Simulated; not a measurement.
# 1T-NiF₂ bilayer from above and from the side

1T-NiF₂ bilayer; a = 3.099 Å in the plane. Cell and atoms were relaxed with PBE+U with D3(BJ) dispersion.

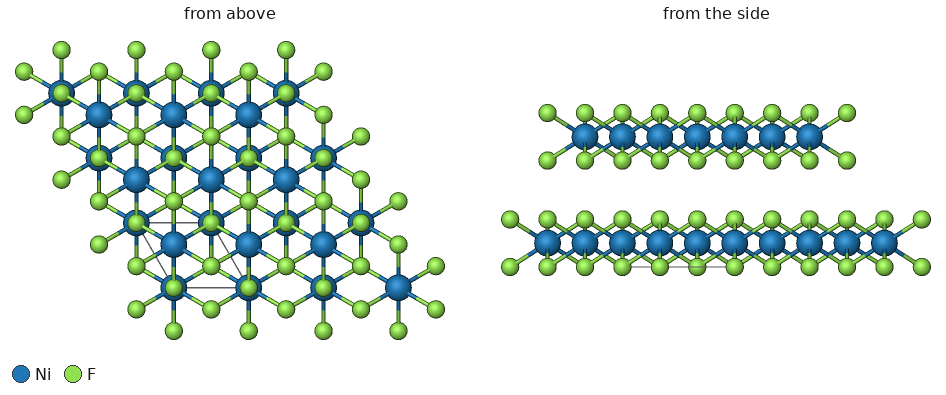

Two layers lie on one another. The gap between them, from the highest nuclei of one to the lowest of the next, measures 2.44 Å, and no bonds cross it. The closest atoms on its two sides are 3.02 Å apart. Each Ni has six F neighbours, 2.04 Å away, at the corners of a distorted octahedron. Seen from above, the upper and lower neighbours of Ni show at different places, turned by about 60°, which tells the octahedron from a prism.

Run time: 5.3 min on 4 threads of Intel Xeon 6975P-C (Granite Rapids), shared host (cell relaxation, PBE+U-D3(BJ), spin-polarised, NiF2, 6 atoms, k-mesh 18×18×1, cutoff 420 eV).
